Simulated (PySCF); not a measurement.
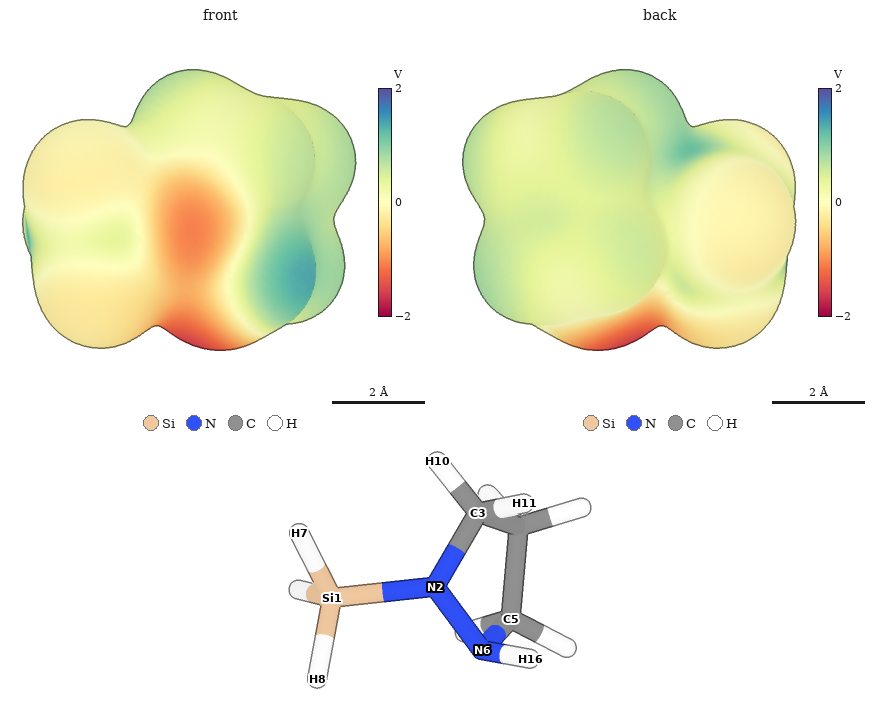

*C3H10N2Si (SMILES [SiH3]N1CCCN1). The electrostatic potential painted on the density surface at 0.002 e/bohr³, seen from the front and from behind; the colour scale runs from red (negative) to blue (positive). The bare structure is drawn below in the same view.*

Geometry: GFN2-xTB.

The calculation used B3LYP/def2-SVPD, SCF density, gas phase (PySCF 2.14.0).

```yaml
atoms:
  - { symbol: Si, position_ang: [2.0711, -0.2618, 0.5856] }
  - { symbol: N, position_ang: [0.7723, 0.1741, -0.4658] }
  - { symbol: C, position_ang: [-0.1953, 1.2174, -0.1780] }
  - { symbol: C, position_ang: [-1.4745, 0.4690, 0.2464] }
  - { symbol: C, position_ang: [-1.1790, -0.9817, -0.2025] }
  - { symbol: N, position_ang: [0.0386, -0.9156, -1.0064] }
  - { symbol: H, position_ang: [2.7748, 1.0028, 0.8087] }
  - { symbol: H, position_ang: [2.8207, -1.2439, -0.1851] }
  - { symbol: H, position_ang: [1.7030, -0.8219, 1.8975] }
  - { symbol: H, position_ang: [0.1810, 1.8922, 0.5869] }
  - { symbol: H, position_ang: [-0.3786, 1.7933, -1.0958] }
  - { symbol: H, position_ang: [-2.3551, 0.8746, -0.2497] }
  - { symbol: H, position_ang: [-1.6272, 0.5213, 1.3227] }
  - { symbol: H, position_ang: [-1.9920, -1.4315, -0.7712] }
  - { symbol: H, position_ang: [-0.9634, -1.6124, 0.6641] }
  - { symbol: H, position_ang: [-0.2040, -0.6668, -1.9687] }
```

Describe the electrostatic potential map.

Answer. The most negative region (about −1.5 V, or −35 kcal/mol for a unit charge) lies over N6, the most positive (about +1.3 V, or +30 kcal/mol for a unit charge) over Si1 and H16. N6 is a likely acceptor of a hydrogen bond.

Timing: the TDDFT B3LYP/def2-SVPD run behind this (16 atoms in its input) took 29 s (wall time) on one thread of Arm Neoverse V2, with a peak memory of 0.83 GiB. The host was shared, so the time is rough.
